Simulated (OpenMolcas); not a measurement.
# WCl3O (WOCl3), step by step

We compute a series of 12 runs (ROHF/ANO-R0, CASSCF(7,8)/ANO-R1, CASPT2(7,8)/ANO-R1, SC-NEVPT2(7,8)/ANO-R1, MC-PDFT[trevPBE](7,8)/ANO-R1, CASPT2[IPEA 0](7,8)/ANO-R1) of Cl3OW. 

Program for the calculation: OpenMolcas 26.06.

## (1) Starting point

WCl3O: 5 atoms, total charge 0, spin state doublet. As SMILES, `[O]=[W]([Cl])([Cl])[Cl]`. Geometry: a GFN2-xTB relaxation, a rough one for these elements and not checked as a minimum.

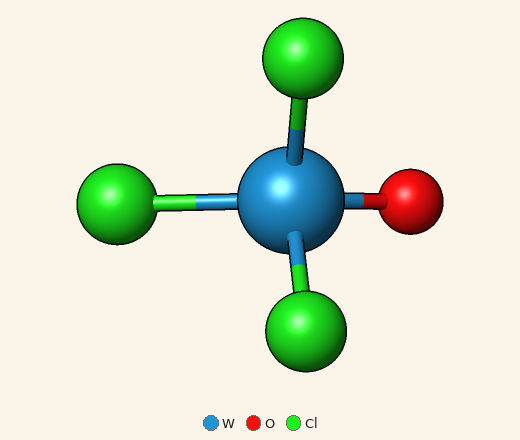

The structure, seen from a chosen angle (tungsten blue, oxygen red, chlorine green).

## (2) A single-point energy at ROHF/ANO-R0 (sfX2C) (run 1)

Input file step1.inp:

```
* Cl3OW Hartree-Fock

&GATEWAY
 XBAS
 W.ANO-R0
 O.ANO-R0
 Cl.ANO-R0
 End of Basis
 ZMAT
 W1
 O2 1 1.671177
 Cl3 1 2.15105 2 130.81675
 Cl4 1 2.250636 2 107.76772 3 -130.98261
 Cl5 1 2.250709 2 107.81747 4 -97.94158
 End of ZMAT
 FINITE
 RX2C

&SEWARD

&SCF
 UHF
 SPIN = 2
 PRORBITALS = 1 1

&RASSCF
 FILEORB = $Project.UnaOrb
 SPIN = 2
 NACTEL = 1 0 0
 INACTIVE = 66
 RAS2 = 1
 OUTORBITALS = Canonical
 ORBLISTING = Few
```

On the command line:

```sh
$ export MOLCAS_MEM=1860
$ pymolcas step1.inp > step1.log
```

Output:

```text
--- Start Module: gateway ---
[...]
--- Stop Module: gateway /rc=_RC_ALL_IS_WELL_ ---
[...]
      Basis functions           72
[...]
--- Start Module: scf ---
[...]
       Convergence after  32 Iterations
[...]
::    Total SCF energy                             -17595.9279659390
[...]
      Total spin, S                                     0.5136766061
[...]
--- Stop Module: scf /rc=_RC_ALL_IS_WELL_ ---
[...]
--- Start Module: rasscf ---
[...]
      Number of active orbitals                  1
[...]
      Spin quantum number                      0.5
[...]
      Active orbitals                            1
[...]
      Number of CSFs                             1
[...]
      Number of root(s) required                 1
[...]
      Convergence after 12 iterations
[...]
      printout of CI-coefficients larger than  0.05 for root  1
      energy=  -17595.927977
      conf/sym  1     Coeff  Weight
             1  u   1.00000 1.00000
      Natural orbitals and occupation numbers for root  1
      sym 1:   1.000000
      ************************************************************************************************************************
      *                                                    Final results                                                     *
[...]
::    RASSCF root number  1 Total energy: -17595.92797715
[...]
      Total electronic charge=  133.000000
      Total            charge=   -0.000000
[...]
      Dipole Moment (debye):
      Origin of the operator (angstrom)=   -0.1360    0.0003   -0.2314
                   X=  1.6869E+00               Y= -3.4549E-03               Z=  1.9361E+00           Total=  2.5679E+00
      Quadrupole Moment (debye*angstrom):
[...]
--- Stop Module: rasscf /rc=_RC_ALL_IS_WELL_ ---
[...]
```

It took 24 s on 1 thread of Intel Xeon 6975P-C (Granite Rapids), shared host; peak memory 0.44 GiB.

## (3) The vertical excitations at CASSCF(7,8)/ANO-R1 (sfX2C, RICD fitting, 5 states averaged) (run 2)

Input file step2.input:

```
&GATEWAY
 XBAS
 W.ANO-R0
 O.ANO-R0
 Cl.ANO-R0
 End of Basis
 ZMAT
 W1
 O2 1 1.671177
 Cl3 1 2.15105 2 130.81675
 Cl4 1 2.250636 2 107.76772 3 -130.98261
 Cl5 1 2.250709 2 107.81747 4 -97.94158
 End of ZMAT
 Finite
 RX2C

&SEWARD

&RASSCF
 FileOrb = $CurrDir/step1.RasOrb
 Alter = 3
 1 56 64
 1 57 65
 1 59 66
 Spin = 2
 Nactel = 7 0 0
 Inactive = 63
 Ras2 = 8
 CIRoot = 5 5 1
 OrbListing = Nothing
>>> COPY $Project.RunFile RUNFIL1
>>> COPY $Project.RasOrb INPORB

&GATEWAY
 XBAS
 W.ANO-R1
 O.ANO-R1
 Cl.ANO-R1
 End of Basis
 ZMAT
 W1
 O2 1 1.671177
 Cl3 1 2.15105 2 130.81675
 Cl4 1 2.250636 2 107.76772 3 -130.98261
 Cl5 1 2.250709 2 107.81747 4 -97.94158
 End of ZMAT
 RICD
 Finite
 RX2C

&SEWARD
>>> COPY $Project.RunFile RUNFIL2

&EXPBAS

&RASSCF
 FileOrb = $Project.ExpOrb
 Spin = 2
 Nactel = 7 0 0
 Inactive = 63
 Ras2 = 8
 CIRoot = 5 5 1
 OrbListing = Few
 OrbAppear = Compact
```

On the command line:

```sh
$ export MOLCAS_MEM=1860
$ pymolcas step2.input > step2.log
```

Output:

```text
[...]
      Basis functions           72
[...]
      Number of active orbitals                  8
[...]
      Spin quantum number                      0.5
[...]
      Active orbitals                            8
[...]
      Number of CSFs                          2352
[...]
      Number of root(s) required                 5
[...]
      Convergence after 33 iterations
[...]
      Natural orbitals and occupation numbers for root  1
      sym 1:   1.922238   1.901429   1.944432   1.002235   0.000709   0.054815   0.098973   0.075169
      Natural orbitals and occupation numbers for root  2
      sym 1:   1.908784   1.913104   1.943512   0.001918   1.000088   0.056151   0.085157   0.091286
      Natural orbitals and occupation numbers for root  3
      sym 1:   1.893971   1.932026   1.936891   0.016027   0.039633   0.062659   1.015098   0.103695
[...]
::    RASSCF root number  1 Total energy: -17596.08206047
::    RASSCF root number  2 Total energy: -17596.03439128
[...]
      Basis functions          124
[...]
      Convergence after 14 iterations
[...]
      Natural orbitals and occupation numbers for root  2
      sym 1:   1.937293   1.935777   1.955531   0.001093   0.999993   0.044107   0.063322   0.062884
      Natural orbitals and occupation numbers for root  3
      sym 1:   1.921959   1.955966   1.947032   0.011418   0.016975   0.052302   1.018343   0.076005
      Natural orbitals and occupation numbers for root  4
      sym 1:   1.961599   1.910422   1.948119   0.019273   0.008689   0.050623   0.085875   1.015398
[...]
::    RASSCF root number  2 Total energy: -17596.44700665
::    RASSCF root number  3 Total energy: -17596.36348963
::    RASSCF root number  4 Total energy: -17596.34299445
::    RASSCF root number  5 Total energy: -17596.32153878
[...]
      Total electronic charge=  133.000000
      Total            charge=   -0.000000
[...]
```

Run time: 67 s. Hardware: 1 thread of Intel Xeon 6975P-C (Granite Rapids), shared host; peak memory 0.53 GiB.

The roots found:

| excited state | energy (eV) |
| --- | --- |
| 1 | 0.885 |
| 2 | 3.158 |
| 3 | 3.715 |
| 4 | 4.299 |

Runs 3 to 6 aren't shown in full; the table further down has their settings and results.

## (4) The quartet: a single-point energy at CASPT2(7,8)/ANO-R1 (sfX2C, RICD fitting, ipea shift 0.25 Eh, pt2 variant SS) (run 7)

Input file step7.inp:

```
&GATEWAY
XBAS
W.ANO-R1
O.ANO-R1
Cl.ANO-R1
End of Basis
ZMAT
W1
O2 1 1.671177
Cl3 1 2.15105 2 130.81675
Cl4 1 2.250636 2 107.76772 3 -130.98261
Cl5 1 2.250709 2 107.81747 4 -97.94158
End of ZMAT
RICD
Finite
RX2C
&SEWARD
&RASSCF
FileOrb=$CurrDir/step2.RasOrb
Spin=4
Nactel=7 0 0
Inactive=63
Ras2=8
OrbListing=Few
OrbAppear=Compact
&CASPT2
Imaginary=0.2
```

On the command line:

```sh
$ export MOLCAS_MEM=1860
$ pymolcas step7.inp > step7.log
```

Output:

```text
--- Start Module: gateway ---
[...]
      Basis functions          124
[...]
--- Start Module: rasscf ---
[...]
      Number of active orbitals                  8
[...]
      Spin quantum number                      1.5
[...]
      Active orbitals                            8
[...]
      Number of CSFs                          1344
[...]
      Number of root(s) required                 1
[...]
      Convergence after 31 iterations
[...]
      printout of CI-coefficients larger than  0.05 for root  1
      energy=  -17596.320292
      conf/sym  11111111     Coeff  Weight
             7  2u2u00u0  -0.98513 0.97047
           366  2u0u02u0  -0.06692 0.00448
           413  20uuudu0   0.05047 0.00255
           501  uudu0uud   0.05061 0.00256
           524  u02uu0ud  -0.05333 0.00284
           552  0u2u00u2  -0.07350 0.00540
      Natural orbitals and occupation numbers for root  1
      sym 1:   1.973368   0.992170   1.976792   1.000446   0.008163   0.022984   1.000170   0.025907
      ************************************************************************************************************************
      *                                                    Final results                                                     *
[...]
::    RASSCF root number  1 Total energy: -17596.32029212
[...]
      Total electronic charge=  133.000000
      Total            charge=   -0.000000
[...]
      Dipole Moment (debye):
      Origin of the operator (angstrom)=   -0.1360    0.0003   -0.2314
                   X=  1.9802E+00               Y= -3.6889E-03               Z=  2.6880E+00           Total=  3.3387E+00
      Quadrupole Moment (debye*angstrom):
[...]
      E2 (Variational):          -0.6870230742
      Total energy:          -17597.0073151894
[...]
      Reference weight:           0.78755
[...]
::    CASPT2 Root  1     Total energy: -17597.00731519
[...]
```

Run time: 58 s. Hardware: 1 thread of Intel Xeon 6975P-C (Granite Rapids), shared host; peak memory 0.52 GiB.

Runs 8 to 11 aren't shown in full; the table further down has their settings and results.

## (5) The excited states at CASPT2[IPEA 0](7,8)/ANO-R1 (sfX2C, RICD fitting, fock type G2, ipea shift 0 Eh, pt2 variant MS, 5 states averaged) (run 12)

Input file step12.inp:

```
>>> EXPORT MOLCAS_PRINT=2
&GATEWAY
XBAS
W.ANO-R1
O.ANO-R1
Cl.ANO-R1
End of Basis
ZMAT
W1
O2 1 1.671177
Cl3 1 2.15105 2 130.81675
Cl4 1 2.250636 2 107.76772 3 -130.98261
Cl5 1 2.250709 2 107.81747 4 -97.94158
End of ZMAT
RICD
Finite
RX2C
&SEWARD
&RASSCF
FileOrb=$CurrDir/step2.RasOrb
Spin=2
Nactel=7 0 0
Inactive=63
Ras2=8
CIRoot=5 5 1
OrbListing=Few
OrbAppear=Compact
&CASPT2
Multistate=all
IPEA=0
Imaginary=0.2
FockType=G2
```

On the command line:

```sh
$ export MOLCAS_MEM=1860
$ pymolcas step12.inp > step12.log
```

Output:

```text
--- Start Module: gateway ---
[...]
      Basis functions          124
[...]
--- Start Module: rasscf ---
[...]
      Number of active orbitals                  8
[...]
      Spin quantum number                      0.5
[...]
      Active orbitals                            8
[...]
      Number of CSFs                          2352
[...]
      Number of root(s) required                 5
[...]
      Convergence after  7 iterations
[...]
      Natural orbitals and occupation numbers for root  1
      sym 1:   1.942675   1.931462   1.955412   1.000463   0.000618   0.044225   0.068770   0.056376
      Natural orbitals and occupation numbers for root  2
      sym 1:   1.937299   1.935783   1.955537   0.001093   0.999993   0.044101   0.063315   0.062877
      Natural orbitals and occupation numbers for root  3
      sym 1:   1.921965   1.955970   1.947035   0.011413   0.016973   0.052298   1.018345   0.076001
      Natural orbitals and occupation numbers for root  4
      sym 1:   1.961602   1.910428   1.948122   0.019270   0.008687   0.050620   0.085871   1.015400
      Natural orbitals and occupation numbers for root  5
      sym 1:   1.930196   1.921598   1.971712   0.010580   0.005430   1.011273   0.078958   0.070252
      ************************************************************************************************************************
      *                                                    Final results                                                     *
[...]
::    RASSCF root number  1 Total energy: -17596.47952354
::    RASSCF root number  2 Total energy: -17596.44700396
[...]
::    MS-CASPT2 Root  2     Total energy: -17597.19392084
::    MS-CASPT2 Root  3     Total energy: -17597.12762468
::    MS-CASPT2 Root  4     Total energy: -17597.10889331
::    MS-CASPT2 Root  5     Total energy: -17597.09603460
[...]
```

It took 65 s on 1 thread of Intel Xeon 6975P-C (Granite Rapids), shared host; peak memory 0.52 GiB.

The roots found:

| excited state | energy (eV) |
| --- | --- |
| 1 | 0.874 |
| 2 | 2.678 |
| 3 | 3.187 |
| 4 | 3.537 |

## (6) Overview of the runs

| run | level | integral approximation | task | partner | energy (Eh) | dipole moment (D) of the reference | wall time |
| --- | --- | --- | --- | --- | --- | --- | --- |
| 1 | ROHF/ANO-R0 (sfX2C) | none | energy | base | -17595.927977 | 2.57 | 24 s |
| 2 | CASSCF(7,8)/ANO-R1 (sfX2C, RICD fitting, 5 states averaged) | RICD | excited | base | -17596.479527 | 2.55 | 67 s |
| 3 | CASSCF(7,8)/ANO-R1 (sfX2C, RICD fitting, multiplet size 2, 5 states averaged) | RICD | magnetism | base | -17596.479524 | – | 38 s |
| 4 | CASPT2(7,8)/ANO-R1 (sfX2C, RICD fitting, ipea shift 0.25 Eh, multiplet size 2, pt2 variant XMS, 5 states averaged) | RICD | magnetism | base | -17597.222950 | – | 57 s |
| 5 | SC-NEVPT2(7,8)/ANO-R1 (sfX2C, RICD fitting, pt2 variant QD-SC-NEVPT2, 5 states averaged) | RICD | excited | base | -17597.198377 | 2.55 | 59 s |
| 6 | MC-PDFT[trevPBE](7,8)/ANO-R1 (sfX2C, RICD fitting, 5 states averaged) | RICD | excited | base | -17604.341676 | 2.55 | 46 s |
| 7 | CASPT2(7,8)/ANO-R1 (sfX2C, RICD fitting, ipea shift 0.25 Eh, pt2 variant SS) | RICD | energy | other spin | -17597.007315 | 3.34 | 58 s |
| 8 | SC-NEVPT2(7,8)/ANO-R1 (sfX2C, RICD fitting, pt2 variant SC-NEVPT2) | RICD | energy | other spin | -17596.979502 | 3.34 | 56 s |
| 9 | CASPT2(7,8)/ANO-R1 (sfX2C, RICD fitting, ipea shift 0.25 Eh, pt2 variant SS) | RICD | energy | base | -17597.213103 | 2.41 | 49 s |
| 10 | SC-NEVPT2(7,8)/ANO-R1 (sfX2C, RICD fitting, pt2 variant SC-NEVPT2) | RICD | energy | base | -17597.191161 | 2.41 | 46 s |
| 11 | CASPT2[IPEA 0](7,8)/ANO-R1 (sfX2C, RICD fitting, casscf solver NoQune, ipea shift 0 Eh, pt2 variant XDW, 5 states averaged) | RICD | excited | base | -17597.225295 | 2.55 | 65 s |
| 12 | CASPT2[IPEA 0](7,8)/ANO-R1 (sfX2C, RICD fitting, fock type G2, ipea shift 0 Eh, pt2 variant MS, 5 states averaged) | RICD | excited | base | -17597.226031 | 2.55 | 65 s |

## (7) Results

```
                                                                             quantity            value
                  run 12, CASPT2[IPEA 0](7,8)/ANO-R1: energy of the lowest of 5 roots  -17597.22603 Eh
                   run 12, CASPT2[IPEA 0](7,8)/ANO-R1: dipole moment (CASSCF density)           2.55 D
run 12, CASPT2[IPEA 0](7,8)/ANO-R1: lowest excitation energy within this active space          0.87 eV
```

In run 1 the basis is minimal, so the values are rough. All runs together took 10 min, the longest 67 s.
